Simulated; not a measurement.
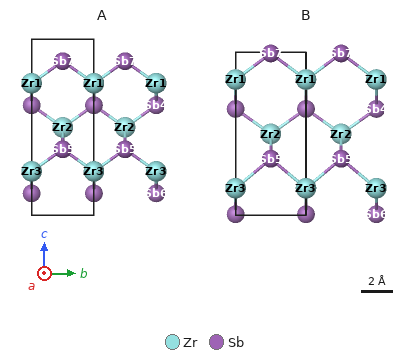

Two geometries of a crystal of Zr$_{3}$Sb$_{4}$ (a generated structure, set up in P-4m2) (coarse preliminary run), drawn at one scale. One is the start of a relaxation, the other its converged end. A ball-and-stick model of the cell of the calculation, repeated 1 × 2 × 1 with one cell outlined, seen along the a axis.

Theory: DFT PBE, scalar-relativistic, plane waves, PAW. Settings: plane-wave cutoff 420 eV; k-point mesh 4 × 4 × 2; occupations gaussian; smearing width 0.1 eV; no spin polarisation; cell and atoms relaxed; force threshold 0.04 eV/Å; at most 70 steps.

Q: Which one is relaxed?

A: Structure B is the relaxed one. The largest moves relative to the cell, 1.26 Å, are those of Sb6 and Sb7. Sb7 goes along +c. By element the largest moves are Sb 1.26 Å, Zr 0.89 Å. The volume changes by +18.1 %, with a = b 4.083 → 4.612 Å (+12.9 %), c 11.550 → 10.689 Å (−7.5 %). Near-neighbour distances that change, for instance: Zr1–Sb6 4.788 → 2.962 Å, Sb6–Sb7 4.083 → 3.265 Å, Zr1–Sb4 2.501 → 3.006 Å, Zr1–Sb7 2.501 → 2.869 Å. New near contacts form: Sb6–Sb7 (4.08 → 3.26 Å), Zr1–Sb6 (4.79 → 2.96 Å), Zr3–Sb7 (4.79 → 2.96 Å). Among the angles between lasting bonds that change: Zr1–Sb4–Zr1 109.5° → 100.2°, Sb5–Zr3–Sb5 109.5° → 100.2°, Sb5–Zr3–Sb6 109.5° → 112.4°. The space group stays P-4m2 (No. 115). Over 12 accepted moves (14 points after the start) the energy falls by 8.370 eV per cell of the calculation. Largest force component: 3.9 eV/Å at the start, 0.027 eV/Å at the end. Pressure: 31.49 GPa at the start and 0.02 GPa at the end. At 2 points the geometry stayed and the basis and grid were re-selected for the new cell (energy shift of 22.9 meV per cell of the calculation at most each time).

Limits of the set-up: the k-point mesh may be coarse for a cell with partly filled bands.

Cost: the PBE cell relaxation behind this (7 atoms in its input) took 6.2 min (wall time) on one thread of Intel Xeon at 2.5 GHz (Skylake/Cascade Lake), with a peak memory of 0.5 GiB. Launch command: `dft run input.yaml --threads 1 --pin off --max-ram 2560MiB --backend cpu --events-out ev --progress --plain --runs-dir out`. The host was shared, so the time is rough. The program was a development build.
